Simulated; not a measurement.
## Molecular dynamics of ZrN3H6Cl (part 1 of 3)

System: ZrN3H6Cl.
Method: RKS BHLYP-D4/def2-SVP.

It belongs to a series of runs on one base structure; here: dynamics from the start.

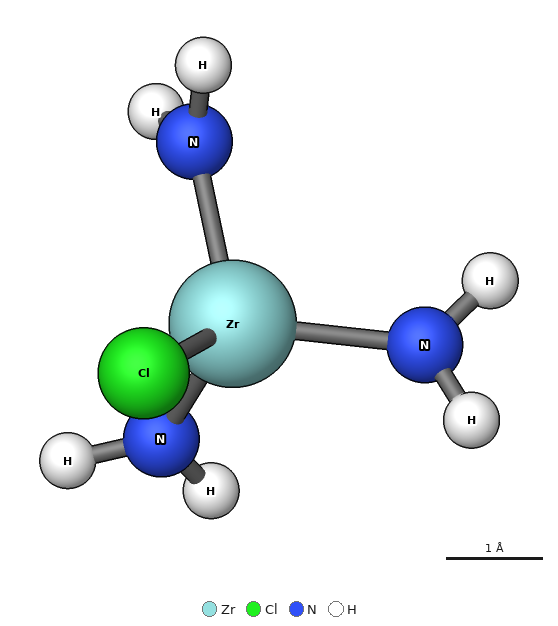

Figure 1. The structure as given in the input (ball-and-stick view, seen at a tilt). Sticks mark near contacts.

### Input file
```yaml
crystal:
  periodic: [false, false, false]
  atoms:
    - { symbol: Zr, position_ang: [0.019089, -0.013523, 0.015407] }
    - { symbol: Cl, position_ang: [0.111135, -0.080663, 2.415569] }
    - { symbol: "N", position_ang: [1.873939, -0.013122, -0.799703] }
    - { symbol: H, position_ang: [2.62721, -0.621108, -0.504943] }
    - { symbol: H, position_ang: [2.236345, 0.629065, -1.489764] }
    - { symbol: "N", position_ang: [-0.93159, 1.64915, -0.645473] }
    - { symbol: H, position_ang: [-1.694674, 1.694404, -1.305422] }
    - { symbol: H, position_ang: [-0.765078, 2.581091, -0.288058] }
    - { symbol: "N", position_ang: [-0.970426, -1.614728, -0.734105] }
    - { symbol: H, position_ang: [-1.847049, -1.965537, -0.370198] }
    - { symbol: H, position_ang: [-0.651901, -2.245029, -1.45601] }
basis:
  gaussian: { orbitals: def2-SVP }
hamiltonian:
  xc: { name: BHLYP }
  dispersion: d4
md:
  timestep: 0.5
  n_steps: 150
  ensemble: nve
  temperature: 300.0
  initial_velocities: maxwell_boltzmann
  seed: 593164
```

Launched with:
```bash
dft run input.yaml --threads 2 --pin off --max-ram 3072MiB --backend cpu --events-out ev --progress --plain --runs-dir out
```

### Log
```
Engine: dft, aarch64-unknown-linux-gnu
Functional definition: BHLYP
  parameter a = 0.5
  exchange = (1 - a)*b88_x + a*exact_x
  correlation = lyp_c
1331 factors; integrals over basis functions are off by at most 3.0e-4 eV
mean field evaluation 1: about -18349.7988 eV, gradient 8.3e1 eV
mean field evaluation 2: about -18335.4551 eV, gradient 1.1e2 eV
mean field evaluation 4: about -18363.5877 eV, gradient 2.8e0 eV
mean field evaluation 8: about -18363.6954 eV, gradient 1.1e-1 eV
mean field evaluation 16: about -18363.6954 eV, gradient 7.7e-5 eV
mean field -18363.69542771 eV, -674.8533596085 hartree, gradient 7.7e-5 eV, S^2 0.000000; 0 other end points of the search recorded, 0 dependent functions left out
the calculation of the forces begins
reference -18363.69568106 eV, -674.8533689190 hartree; 28, 28 occupied and 93, 93 virtual orbitals, 1331 factors
md step     0: t =     0.00 fs  T =   300.0 K  F+E_penalty+E_count = -18364.05067953 eV  E_kin = 0.349002 eV  conserved = -18363.70167754 eV  (28 SCF iters)
these checks for a lower state are left out or cut short: starts, cluster_reference, orbital_swaps, neighbouring_geometries, increment
1331 factors; integrals over basis functions are off by at most 3.0e-4 eV
mean field -18363.68667482 eV, -674.8530379457 hartree, gradient 1.5e-5 eV, S^2 0.000000; 0 other end points of the search recorded, 0 dependent functions left out
the calculation of the forces begins
reference -18363.68692827 eV, -674.8530472597 hartree; 28, 28 occupied and 93, 93 virtual orbitals, 1331 factors
md step     1: t =     0.50 fs  T =   292.5 K  F+E_penalty+E_count = -18364.04176522 eV  E_kin = 0.340334 eV  conserved = -18363.70143084 eV  (34 SCF iters, 3 dispersion substeps)
[... from here on the SCF iterations and repeated set-up lines of each step are left out, up to the last step ...]
md step     2: t =     1.00 fs  T =   273.2 K  F+E_penalty+E_count = -18364.01864090 eV  E_kin = 0.317768 eV  conserved = -18363.70087298 eV  (34 SCF iters, 3 dispersion substeps)
md step     3: t =     1.50 fs  T =   249.0 K  F+E_penalty+E_count = -18363.98990967 eV  E_kin = 0.289653 eV  conserved = -18363.70025637 eV  (34 SCF iters, 3 dispersion substeps)
md step     4: t =     2.00 fs  T =   228.1 K  F+E_penalty+E_count = -18363.96517987 eV  E_kin = 0.265357 eV  conserved = -18363.69982239 eV  (26 SCF iters, 3 dispersion substeps)
md step     5: t =     2.50 fs  T =   216.2 K  F+E_penalty+E_count = -18363.95126222 eV  E_kin = 0.251544 eV  conserved = -18363.69971800 eV  (26 SCF iters, 3 dispersion substeps)
md step     6: t =     3.00 fs  T =   214.8 K  F+E_penalty+E_count = -18363.94982576 eV  E_kin = 0.249870 eV  conserved = -18363.69995538 eV  (26 SCF iters, 3 dispersion substeps)
md step     7: t =     3.50 fs  T =   220.7 K  F+E_penalty+E_count = -18363.95717429 eV  E_kin = 0.256751 eV  conserved = -18363.70042324 eV  (27 SCF iters, 3 dispersion substeps)
md step     8: t =     4.00 fs  T =   227.8 K  F+E_penalty+E_count = -18363.96599554 eV  E_kin = 0.265061 eV  conserved = -18363.70093472 eV  (34 SCF iters, 3 dispersion substeps)
md step     9: t =     4.50 fs  T =   229.6 K  F+E_penalty+E_count = -18363.96834456 eV  E_kin = 0.267061 eV  conserved = -18363.70128365 eV  (34 SCF iters, 3 dispersion substeps)
md step    10: t =     5.00 fs  T =   221.5 K  F+E_penalty+E_count = -18363.95893807 eV  E_kin = 0.257638 eV  conserved = -18363.70129990 eV  (34 SCF iters, 3 dispersion substeps)
md step    11: t =     5.50 fs  T =   203.6 K  F+E_penalty+E_count = -18363.93780148 eV  E_kin = 0.236882 eV  conserved = -18363.70091996 eV  (34 SCF iters, 3 dispersion substeps)
md step    12: t =     6.00 fs  T =   181.3 K  F+E_penalty+E_count = -18363.91112429 eV  E_kin = 0.210859 eV  conserved = -18363.70026552 eV  (27 SCF iters, 3 dispersion substeps)
md step    13: t =     6.50 fs  T =   162.9 K  F+E_penalty+E_count = -18363.88919696 eV  E_kin = 0.189542 eV  conserved = -18363.69965526 eV  (27 SCF iters, 3 dispersion substeps)
md step    14: t =     7.00 fs  T =   156.4 K  F+E_penalty+E_count = -18363.88143707 eV  E_kin = 0.181980 eV  conserved = -18363.69945719 eV  (26 SCF iters, 3 dispersion substeps)
md step    15: t =     7.50 fs  T =   164.2 K  F+E_penalty+E_count = -18363.89084489 eV  E_kin = 0.191018 eV  conserved = -18363.69982736 eV  (26 SCF iters, 3 dispersion substeps)
md step    16: t =     8.00 fs  T =   181.5 K  F+E_penalty+E_count = -18363.91170919 eV  E_kin = 0.211141 eV  conserved = -18363.70056865 eV  (27 SCF iters, 3 dispersion substeps)
md step    17: t =     8.50 fs  T =   198.8 K  F+E_penalty+E_count = -18363.93257834 eV  E_kin = 0.231312 eV  conserved = -18363.70126682 eV  (34 SCF iters, 3 dispersion substeps)
md step    18: t =     9.00 fs  T =   207.1 K  F+E_penalty+E_count = -18363.94250789 eV  E_kin = 0.240931 eV  conserved = -18363.70157702 eV  (28 SCF iters, 3 dispersion substeps)
md step    19: t =     9.50 fs  T =   202.0 K  F+E_penalty+E_count = -18363.93639241 eV  E_kin = 0.234988 eV  conserved = -18363.70140421 eV  (34 SCF iters, 3 dispersion substeps)
md step    20: t =    10.00 fs  T =   185.4 K  F+E_penalty+E_count = -18363.91658819 eV  E_kin = 0.215697 eV  conserved = -18363.70089097 eV  (34 SCF iters, 3 dispersion substeps)
md step    21: t =    10.50 fs  T =   163.8 K  F+E_penalty+E_count = -18363.89084462 eV  E_kin = 0.190547 eV  conserved = -18363.70029788 eV  (26 SCF iters, 3 dispersion substeps)
md step    22: t =    11.00 fs  T =   144.8 K  F+E_penalty+E_count = -18363.86829855 eV  E_kin = 0.168424 eV  conserved = -18363.69987469 eV  (27 SCF iters, 3 dispersion substeps)
md step    23: t =    11.50 fs  T =   133.9 K  F+E_penalty+E_count = -18363.85554648 eV  E_kin = 0.155777 eV  conserved = -18363.69976974 eV  (26 SCF iters, 3 dispersion substeps)
md step    24: t =    12.00 fs  T =   132.6 K  F+E_penalty+E_count = -18363.85426351 eV  E_kin = 0.154270 eV  conserved = -18363.69999360 eV  (27 SCF iters, 3 dispersion substeps)
md step    25: t =    12.50 fs  T =   138.0 K  F+E_penalty+E_count = -18363.86098135 eV  E_kin = 0.160543 eV  conserved = -18363.70043817 eV  (26 SCF iters, 3 dispersion substeps)
md step    26: t =    13.00 fs  T =   144.3 K  F+E_penalty+E_count = -18363.86877504 eV  E_kin = 0.167849 eV  conserved = -18363.70092628 eV  (27 SCF iters, 3 dispersion substeps)
md step    27: t =    13.50 fs  T =   145.1 K  F+E_penalty+E_count = -18363.87009525 eV  E_kin = 0.168833 eV  conserved = -18363.70126220 eV  (27 SCF iters, 3 dispersion substeps)
md step    28: t =    14.00 fs  T =   136.4 K  F+E_penalty+E_count = -18363.85990501 eV  E_kin = 0.158626 eV  conserved = -18363.70127856 eV  (27 SCF iters, 3 dispersion substeps)
md step    29: t =    14.50 fs  T =   118.1 K  F+E_penalty+E_count = -18363.83828778 eV  E_kin = 0.137385 eV  conserved = -18363.70090235 eV  (27 SCF iters, 3 dispersion substeps)
md step    30: t =    15.00 fs  T =    95.6 K  F+E_penalty+E_count = -18363.81143996 eV  E_kin = 0.111200 eV  conserved = -18363.70024020 eV  (27 SCF iters, 3 dispersion substeps)
md step    31: t =    15.50 fs  T =    77.5 K  F+E_penalty+E_count = -18363.78981940 eV  E_kin = 0.090214 eV  conserved = -18363.69960509 eV  (27 SCF iters, 3 dispersion substeps)
md step    32: t =    16.00 fs  T =    72.1 K  F+E_penalty+E_count = -18363.78324682 eV  E_kin = 0.083871 eV  conserved = -18363.69937547 eV  (26 SCF iters, 3 dispersion substeps)
md step    33: t =    16.50 fs  T =    82.1 K  F+E_penalty+E_count = -18363.79521190 eV  E_kin = 0.095490 eV  conserved = -18363.69972176 eV  (26 SCF iters, 3 dispersion substeps)
md step    34: t =    17.00 fs  T =   103.1 K  F+E_penalty+E_count = -18363.82038787 eV  E_kin = 0.119942 eV  conserved = -18363.70044612 eV  (26 SCF iters, 3 dispersion substeps)
md step    35: t =    17.50 fs  T =   125.9 K  F+E_penalty+E_count = -18363.84760774 eV  E_kin = 0.146484 eV  conserved = -18363.70112421 eV  (26 SCF iters, 3 dispersion substeps)
md step    36: t =    18.00 fs  T =   141.7 K  F+E_penalty+E_count = -18363.86624726 eV  E_kin = 0.164837 eV  conserved = -18363.70141031 eV  (34 SCF iters, 3 dispersion substeps)
md step    37: t =    18.50 fs  T =   146.4 K  F+E_penalty+E_count = -18363.87156074 eV  E_kin = 0.170336 eV  conserved = -18363.70122464 eV  (34 SCF iters, 3 dispersion substeps)
md step    38: t =    19.00 fs  T =   142.1 K  F+E_penalty+E_count = -18363.86607708 eV  E_kin = 0.165348 eV  conserved = -18363.70072926 eV  (29 SCF iters, 3 dispersion substeps)
md step    39: t =    19.50 fs  T =   135.0 K  F+E_penalty+E_count = -18363.85724290 eV  E_kin = 0.157050 eV  conserved = -18363.70019243 eV  (26 SCF iters, 3 dispersion substeps)
md step    40: t =    20.00 fs  T =   131.9 K  F+E_penalty+E_count = -18363.85330393 eV  E_kin = 0.153451 eV  conserved = -18363.69985331 eV  (27 SCF iters, 3 dispersion substeps)
md step    41: t =    20.50 fs  T =   137.3 K  F+E_penalty+E_count = -18363.85954272 eV  E_kin = 0.159706 eV  conserved = -18363.69983623 eV  (26 SCF iters, 3 dispersion substeps)
md step    42: t =    21.00 fs  T =   151.4 K  F+E_penalty+E_count = -18363.87626492 eV  E_kin = 0.176138 eV  conserved = -18363.70012720 eV  (26 SCF iters, 3 dispersion substeps)
md step    43: t =    21.50 fs  T =   170.5 K  F+E_penalty+E_count = -18363.89895881 eV  E_kin = 0.198356 eV  conserved = -18363.70060289 eV  (26 SCF iters, 3 dispersion substeps)
md step    44: t =    22.00 fs  T =   188.4 K  F+E_penalty+E_count = -18363.92021260 eV  E_kin = 0.219126 eV  conserved = -18363.70108641 eV  (35 SCF iters, 3 dispersion substeps)
md step    45: t =    22.50 fs  T =   198.7 K  F+E_penalty+E_count = -18363.93254325 eV  E_kin = 0.231148 eV  conserved = -18363.70139526 eV  (34 SCF iters, 3 dispersion substeps)
md step    46: t =    23.00 fs  T =   197.6 K  F+E_penalty+E_count = -18363.93131447 eV  E_kin = 0.229929 eV  conserved = -18363.70138512 eV  (34 SCF iters, 3 dispersion substeps)
md step    47: t =    23.50 fs  T =   185.6 K  F+E_penalty+E_count = -18363.91697898 eV  E_kin = 0.215972 eV  conserved = -18363.70100733 eV  (34 SCF iters, 3 dispersion substeps)
md step    48: t =    24.00 fs  T =   167.9 K  F+E_penalty+E_count = -18363.89570568 eV  E_kin = 0.195327 eV  conserved = -18363.70037828 eV  (34 SCF iters, 3 dispersion substeps)
md step    49: t =    24.50 fs  T =   152.7 K  F+E_penalty+E_count = -18363.87740706 eV  E_kin = 0.177617 eV  conserved = -18363.69979036 eV  (27 SCF iters, 3 dispersion substeps)
md step    50: t =    25.00 fs  T =   147.5 K  F+E_penalty+E_count = -18363.87117448 eV  E_kin = 0.171596 eV  conserved = -18363.69957832 eV  (26 SCF iters, 3 dispersion substeps)
md step    51: t =    25.50 fs  T =   155.0 K  F+E_penalty+E_count = -18363.88023880 eV  E_kin = 0.180356 eV  conserved = -18363.69988252 eV  (26 SCF iters, 3 dispersion substeps)
md step    52: t =    26.00 fs  T =   171.4 K  F+E_penalty+E_count = -18363.89992485 eV  E_kin = 0.199406 eV  conserved = -18363.70051871 eV  (27 SCF iters, 3 dispersion substeps)
md step    53: t =    26.50 fs  T =   188.5 K  F+E_penalty+E_count = -18363.92043260 eV  E_kin = 0.219327 eV  conserved = -18363.70110573 eV  (35 SCF iters, 3 dispersion substeps)
md step    54: t =    27.00 fs  T =   198.8 K  F+E_penalty+E_count = -18363.93258048 eV  E_kin = 0.231247 eV  conserved = -18363.70133352 eV  (34 SCF iters, 3 dispersion substeps)
md step    55: t =    27.50 fs  T =   199.0 K  F+E_penalty+E_count = -18363.93258411 eV  E_kin = 0.231451 eV  conserved = -18363.70113314 eV  (34 SCF iters, 3 dispersion substeps)
md step    56: t =    28.00 fs  T =   191.3 K  F+E_penalty+E_count = -18363.92325659 eV  E_kin = 0.222597 eV  conserved = -18363.70065915 eV  (34 SCF iters, 3 dispersion substeps)
md step    57: t =    28.50 fs  T =   181.9 K  F+E_penalty+E_count = -18363.91175192 eV  E_kin = 0.211588 eV  conserved = -18363.70016342 eV  (34 SCF iters, 3 dispersion substeps)
md step    58: t =    29.00 fs  T =   176.9 K  F+E_penalty+E_count = -18363.90570345 eV  E_kin = 0.205839 eV  conserved = -18363.69986436 eV  (29 SCF iters, 3 dispersion substeps)
md step    59: t =    29.50 fs  T =   180.4 K  F+E_penalty+E_count = -18363.90978996 eV  E_kin = 0.209923 eV  conserved = -18363.69986660 eV  (26 SCF iters, 3 dispersion substeps)
md step    60: t =    30.00 fs  T =   192.4 K  F+E_penalty+E_count = -18363.92402769 eV  E_kin = 0.223882 eV  conserved = -18363.70014586 eV  (27 SCF iters, 3 dispersion substeps)
md step    61: t =    30.50 fs  T =   209.3 K  F+E_penalty+E_count = -18363.94408136 eV  E_kin = 0.243496 eV  conserved = -18363.70058538 eV  (34 SCF iters, 3 dispersion substeps)
md step    62: t =    31.00 fs  T =   225.3 K  F+E_penalty+E_count = -18363.96307335 eV  E_kin = 0.262044 eV  conserved = -18363.70102979 eV  (34 SCF iters, 3 dispersion substeps)
md step    63: t =    31.50 fs  T =   234.4 K  F+E_penalty+E_count = -18363.97405704 eV  E_kin = 0.272729 eV  conserved = -18363.70132807 eV  (34 SCF iters, 3 dispersion substeps)
md step    64: t =    32.00 fs  T =   233.0 K  F+E_penalty+E_count = -18363.97244727 eV  E_kin = 0.271085 eV  conserved = -18363.70136195 eV  (34 SCF iters, 3 dispersion substeps)
md step    65: t =    32.50 fs  T =   220.7 K  F+E_penalty+E_count = -18363.95787649 eV  E_kin = 0.256792 eV  conserved = -18363.70108472 eV  (34 SCF iters, 3 dispersion substeps)
md step    66: t =    33.00 fs  T =   201.4 K  F+E_penalty+E_count = -18363.93483022 eV  E_kin = 0.234255 eV  conserved = -18363.70057562 eV  (34 SCF iters, 3 dispersion substeps)
md step    67: t =    33.50 fs  T =   181.6 K  F+E_penalty+E_count = -18363.91128094 eV  E_kin = 0.211220 eV  conserved = -18363.70006137 eV  (34 SCF iters, 3 dispersion substeps)
md step    68: t =    34.00 fs  T =   167.9 K  F+E_penalty+E_count = -18363.89513625 eV  E_kin = 0.195309 eV  conserved = -18363.69982711 eV  (27 SCF iters, 3 dispersion substeps)
md step    69: t =    34.50 fs  T =   163.3 K  F+E_penalty+E_count = -18363.88994999 eV  E_kin = 0.189928 eV  conserved = -18363.70002232 eV  (27 SCF iters, 3 dispersion substeps)
md step    70: t =    35.00 fs  T =   165.2 K  F+E_penalty+E_count = -18363.89274735 eV  E_kin = 0.192225 eV  conserved = -18363.70052197 eV  (27 SCF iters, 3 dispersion substeps)
md step    71: t =    35.50 fs  T =   167.6 K  F+E_penalty+E_count = -18363.89592270 eV  E_kin = 0.194921 eV  conserved = -18363.70100162 eV  (34 SCF iters, 3 dispersion substeps)
md step    72: t =    36.00 fs  T =   164.1 K  F+E_penalty+E_count = -18363.89208824 eV  E_kin = 0.190916 eV  conserved = -18363.70117217 eV  (34 SCF iters, 3 dispersion substeps)
md step    73: t =    36.50 fs  T =   152.6 K  F+E_penalty+E_count = -18363.87846482 eV  E_kin = 0.177506 eV  conserved = -18363.70095843 eV  (34 SCF iters, 3 dispersion substeps)
md step    74: t =    37.00 fs  T =   135.5 K  F+E_penalty+E_count = -18363.85813019 eV  E_kin = 0.157628 eV  conserved = -18363.70050174 eV  (34 SCF iters, 3 dispersion substeps)
md step    75: t =    37.50 fs  T =   118.6 K  F+E_penalty+E_count = -18363.83796721 eV  E_kin = 0.137927 eV  conserved = -18363.70004019 eV  (26 SCF iters, 3 dispersion substeps)
md step    76: t =    38.00 fs  T =   107.7 K  F+E_penalty+E_count = -18363.82504535 eV  E_kin = 0.125270 eV  conserved = -18363.69977571 eV  (26 SCF iters, 3 dispersion substeps)
md step    77: t =    38.50 fs  T =   106.3 K  F+E_penalty+E_count = -18363.82346966 eV  E_kin = 0.123673 eV  conserved = -18363.69979628 eV  (29 SCF iters, 3 dispersion substeps)
md step    78: t =    39.00 fs  T =   114.2 K  F+E_penalty+E_count = -18363.83294790 eV  E_kin = 0.132880 eV  conserved = -18363.70006795 eV  (26 SCF iters, 3 dispersion substeps)
md step    79: t =    39.50 fs  T =   127.9 K  F+E_penalty+E_count = -18363.84926288 eV  E_kin = 0.148788 eV  conserved = -18363.70047516 eV  (26 SCF iters, 3 dispersion substeps)
md step    80: t =    40.00 fs  T =   142.0 K  F+E_penalty+E_count = -18363.86606682 eV  E_kin = 0.165193 eV  conserved = -18363.70087391 eV  (27 SCF iters, 3 dispersion substeps)
md step    81: t =    40.50 fs  T =   151.3 K  F+E_penalty+E_count = -18363.87717808 eV  E_kin = 0.176048 eV  conserved = -18363.70113046 eV  (34 SCF iters, 3 dispersion substeps)
md step    82: t =    41.00 fs  T =   152.6 K  F+E_penalty+E_count = -18363.87872606 eV  E_kin = 0.177578 eV  conserved = -18363.70114824 eV  (34 SCF iters, 3 dispersion substeps)
md step    83: t =    41.50 fs  T =   145.9 K  F+E_penalty+E_count = -18363.87065211 eV  E_kin = 0.169750 eV  conserved = -18363.70090239 eV  (34 SCF iters, 3 dispersion substeps)
md step    84: t =    42.00 fs  T =   134.5 K  F+E_penalty+E_count = -18363.85700020 eV  E_kin = 0.156518 eV  conserved = -18363.70048226 eV  (27 SCF iters, 3 dispersion substeps)
md step    85: t =    42.50 fs  T =   124.0 K  F+E_penalty+E_count = -18363.84440436 eV  E_kin = 0.144308 eV  conserved = -18363.70009605 eV  (27 SCF iters, 3 dispersion substeps)
```

Time and hardware: the BHLYP-D4/def2-SVP dynamics run behind this (11 atoms in its input) took 11 min of wall time on 2 threads of Arm Neoverse V2, with a peak memory of 0.29 GiB. The host was shared, and the program was a development build.
